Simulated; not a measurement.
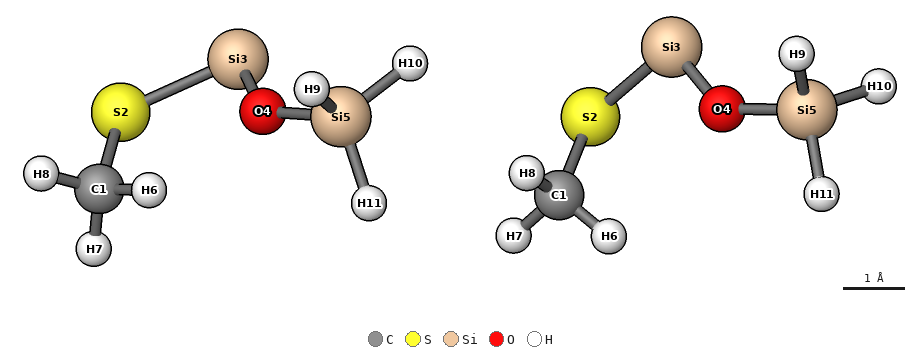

Two geometries of CH6OSSi2 (coarse preliminary run), drawn at one scale. One is the start of a relaxation, the other its converged end. The picture is a ball-and-stick view, seen at a tilt.

Level of theory: RKS PBE-D4/def2-SVP. Set-up: force threshold 0.03 eV/Å; at most 200 steps.

Q: Which of the two is the end point?

A: The left one is the relaxed one. The start comes from a force field. The atom that moves furthest after the best rigid fit is H6 (1.04 Å). Largest moves by element: H 1.04 Å, Si 0.81 Å, O 0.26 Å, C 0.23 Å, S 0.19 Å. Near-neighbour distances that change, for instance: S2–Si3 2.124 → 2.172 Å, Si3–O4 1.661 → 1.699 Å, C1–H7 1.145 → 1.107 Å, O4–Si5 1.650 → 1.687 Å. Bond angles that change, for instance: S2–Si3–O4 108.9° → 100.9°, H6–C1–H7 103.7° → 110.0°, S2–C1–H8 114.4° → 108.7°. Among other motions, groups turn about C1–S2 by about 65°, O4–Si5 by about 45°, S2–Si3 by about 35°. Over 19 accepted moves (22 points after the start) the energy falls by 10.8 kcal/mol. Largest force component: 2.1 eV/Å at the start, 0.026 eV/Å at the end. The line search rejected the trial steps at points 6, 9, 10 of the run, counted from 0. The forces were under the threshold at step 11 (counted from 0), but the run went on from there.

A run of the calculation behind this (11 atoms in its input) took 22 s on 4 threads of Intel Xeon Platinum 8488C. The command was `dft run in.yaml --threads 4 --pin off --events-out ev --progress --plain --max-ram 10444MiB`. The host was shared with other jobs. The program was a development build.
